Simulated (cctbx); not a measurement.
# Structure factors of ScCu: free atoms against the crystal

ScCu (space group Pm3̄m, No. 221), a = 3.262 Å. Static structure factors of the conventional cell, from a density by PBE in GPAW (a 450 eV cutoff and 7 × 7 × 7 k-points), are set against those of free spherical atoms at the same places. The cell and the atoms were relaxed with PBE first. The right panel gives the relative changes of the structure factors for X-rays and for electrons, without the weakest reflections.

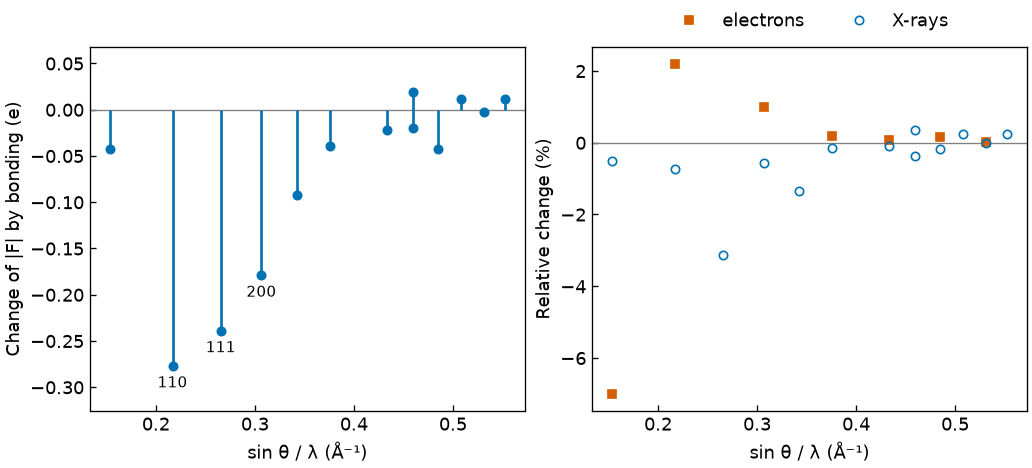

Among the reflections shown the largest change is on 110: |F| goes from 37.39 to 37.11 e, a change of −0.7 %. Past 0.34 Å⁻¹ no reflection shown changes by more than 0.10 e. Bonding rearranges the outer electrons, which are spread out and therefore scatter to small angles alone. Electrons feel the nuclei and the electrons together, and at low angles the two nearly cancel, so the same change of density weighs more: for electrons the structure factor of 100 changes by −7.0 %, for X-rays by −0.5 %.

| reflection | d (Å) | free atoms (e) | crystal (e) | change (e) |
| --- | --- | --- | --- | --- |
| 100 | 3.262 | 8.62 | 8.58 | −0.043 |
| 110 | 2.307 | 37.39 | 37.11 | −0.277 |
| 111 | 1.883 | 7.67 | 7.43 | −0.239 |
| 200 | 1.631 | 31.77 | 31.59 | −0.179 |
| 210 | 1.459 | 6.86 | 6.77 | −0.092 |
| 211 | 1.332 | 27.94 | 27.91 | −0.039 |
| 220 | 1.153 | 25.14 | 25.11 | −0.022 |
| 221 | 1.087 | 5.50 | 5.48 | −0.020 |

Whether ScCu takes this structure at room conditions isn't tested here.

Unless a measurement is named, the values are calculated.

Wall times in the study that this comes from, which may hold more runs than are used here (ScCu), on shared hosts:

| program | run | level | atoms | k-mesh | cutoff | hardware | wall time |
| --- | --- | --- | --- | --- | --- | --- | --- |
| GPAW | SCF and density | PBE | 2 | 7×7×7 | 450 eV | 4 MPI ranks of Arm Neoverse V2 | 4.8 s |
| cctbx | structure factors | – | – | – | – | 1 thread of Arm Neoverse V2 | 0.25 s |

Each time is that of one step. Some steps read the files of earlier runs, which need not all be listed here.
